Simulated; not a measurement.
**CH$_{6}$OSi: density, localisation and related maps**

```yaml
atoms:
  - { symbol: C, position_ang: [-0.7771, 0.6308, -0.5956] }
  - { symbol: Si, position_ang: [0.4986, -0.5891, 0.0010] }
  - { symbol: O, position_ang: [1.3079, -0.0583, 1.3392] }
  - { symbol: H, position_ang: [-1.2561, 0.2615, -1.5072] }
  - { symbol: H, position_ang: [-0.3190, 1.5971, -0.8194] }
  - { symbol: H, position_ang: [-1.5603, 0.7880, 0.1507] }
  - { symbol: H, position_ang: [1.5490, -0.7905, -1.0270] }
  - { symbol: H, position_ang: [-0.1731, -1.8916, 0.2816] }
  - { symbol: H, position_ang: [0.8187, 0.0059, 2.1597] }
```

Geometry: PBE0-D4/def2-TZVP.

The calculation used RKS PBE0-D4/def2-TZVPP.

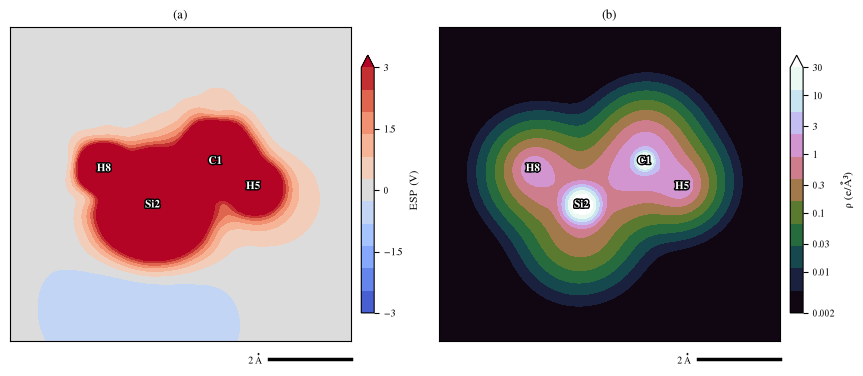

Figure 1. (a) molecular electrostatic potential; (b) electron density on the plane of atoms C1, Si2 and H8.

What does the map show?

The section cuts through C, Si and H sites. C–Si (1.86 Å): the density is about 0.99 e/Å³ at the midpoint. C–H (1.09 Å): the density is about 2 e/Å³ at the midpoint. Si–H (1.49 Å): ρ at the midpoint is about 0.82 e/Å³. In this plane, outside the dense part of the molecule, the potential is most negative (−0.8 V) near O3, which lies off the plane.

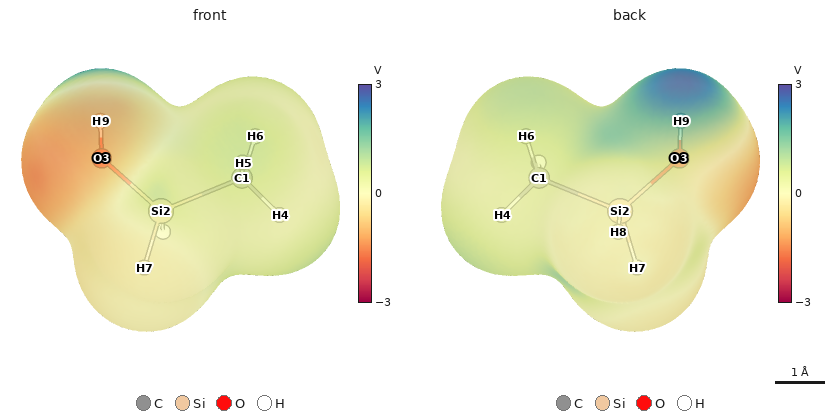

Figure 2. The electrostatic potential painted on the density surface at 0.002 e/bohr³, seen from the front and from behind; the colour scale runs from red (negative) to blue (positive).

Which sites attract a positive test charge, and which a negative one?

A positive charge is drawn to the negative regions and a negative charge to the positive ones. The most negative region (about −1.5 V) lies over O3, the most positive (about +2.6 V) over H9. O3 is a likely acceptor of a hydrogen bond.

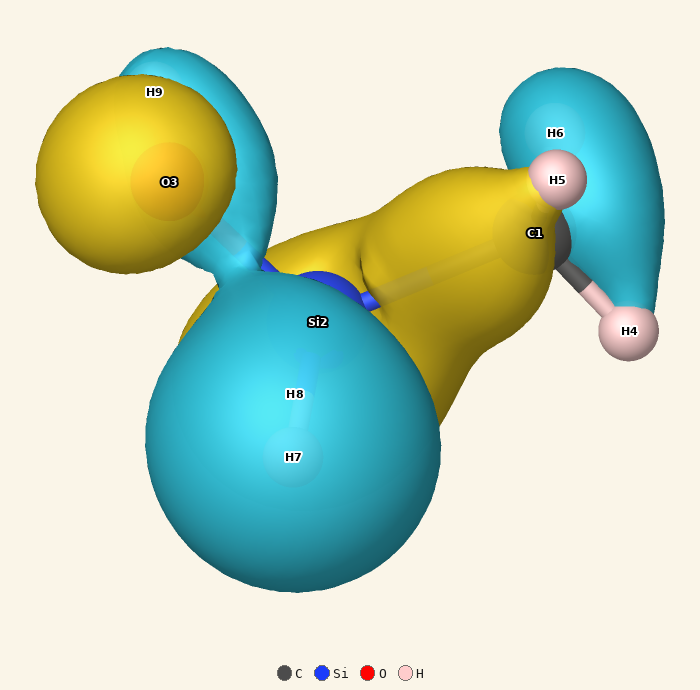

Figure 3. The HOMO−1 at ±0.1 Å⁻³ᐟ² (yellow and cyan are the two phases), seen across its widest extent.

What is the character of this orbital?

By Hirshfeld shares it lies mainly on Si2 (about 30 %), H7 (about 25 %), O3 (about 15 %), H8 (about 15 %) and C1 (about 10 %). Its energy is −8.94 eV.

The PBE0-D4/def2-TZVPP single point behind this (9 atoms in its input) took 2.6 s on 2 threads (processor not recorded). The command was `dft run in.yaml --threads 2 --pin off --events-out ev --progress --plain --max-ram 32768MiB --backend cpu`. The program was a development build.
